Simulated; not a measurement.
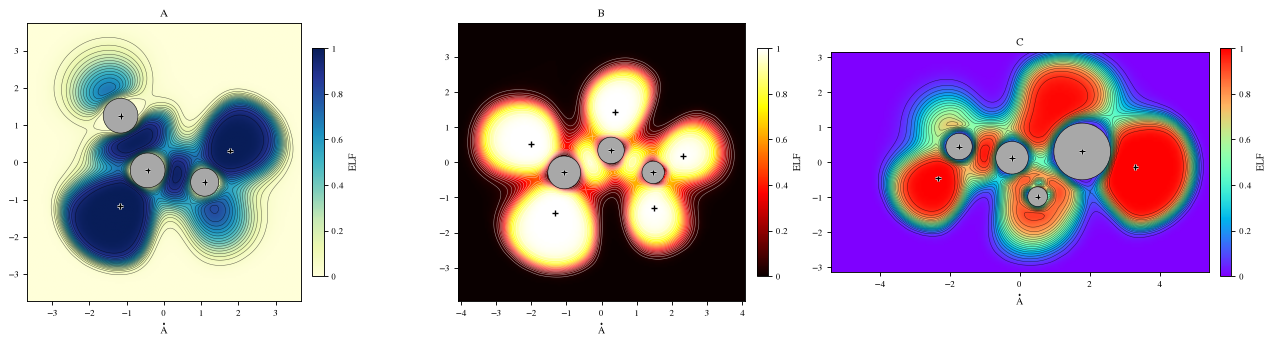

The electron localisation function of 3 systems, each on a plane through atoms (crosses mark nuclei in the plane; grey discs cover the cores).

Level of theory: RKS PBE0-D4/def2-TZVPP.

System 1: CH6B2 (SMILES BBC), the plane of atoms B1, B2 and H6. Geometry: PBE0-D4/def2-TZVP.

```xyz
9

B    -0.6954    0.7983   -1.2129
B     0.2787    0.4468    0.0570
C     0.3377   -0.8772    0.8870
H    -0.3864    0.5553   -2.3478
H    -1.7507    1.3544   -1.0707
H     1.0678    1.3082    0.3706
H    -0.4532   -1.6035    0.6965
H     1.2978   -1.3546    0.6419
H     0.3923   -0.6741    1.9612
```

System 2: CH7AlBN, the plane of atoms C2, B3 and H8. Geometry: PBE0-D4/def2-TZVP.

```csv
atom,x (Å),y (Å),z (Å)
N,-0.9399,1.6247,0.5228
C,-0.2044,0.7782,-0.2414
B,1.0735,0.1419,0.1165
Al,0.1557,-1.7105,-0.2759
H,-0.6441,1.8141,1.4643
H,-1.9095,1.7883,0.3214
H,-0.6445,0.6315,-1.2287
H,1.6042,-0.4981,-0.8149
H,1.6844,0.2689,1.1353
H,0.5517,-2.9475,0.6403
H,-0.6617,-1.9484,-1.6191
```

System 3: CH4AlBO (SMILES C[B]1[O][AlH]1), the plane of atoms B2, Al4 and O3. Geometry: PBE0-D4/def2-TZVP.

```csv
atom,x (Å),y (Å),z (Å)
C,-0.1912,1.3569,-0.3706
B,0.0507,-0.1209,0.0254
O,1.1198,-0.8565,0.3194
Al,-0.2280,-2.0611,0.4857
H,0.7457,1.9200,-0.4167
H,-0.8613,1.8380,0.3475
H,-0.6888,1.4129,-1.3429
H,0.1453,-3.5465,0.8964
```

Match each panel to its system.

Answer. Panel A is system 1, CH6B2: the plane holds B, C and H. C–B (1.56 Å): the ELF peaks at about 0.95 between the atoms; a shared electron pair. Panel B is system 2, CH7AlBN: the plane holds N, C, B and H. C–N (1.36 Å): the ELF peaks at about 0.90 between the atoms (a covalent bond). Panel C is system 3, CH4AlBO: the plane holds C, B, O, Al and H. B–O (1.33 Å): the ELF peaks at about 0.90 between the atoms; a polar covalent bond.

Cost: 3 timed runs behind this (PBE0-D4/def2-TZVPP single point; inputs of 8 to 11 atoms) needed 1.8 to 3.8 s of wall time each, on 2 threads of Arm Neoverse V1. Launch command: `dft run in.yaml --threads 2 --pin off --events-out ev --progress --plain --max-ram 4352MiB`. The hosts were shared with other jobs. The program was a development build.
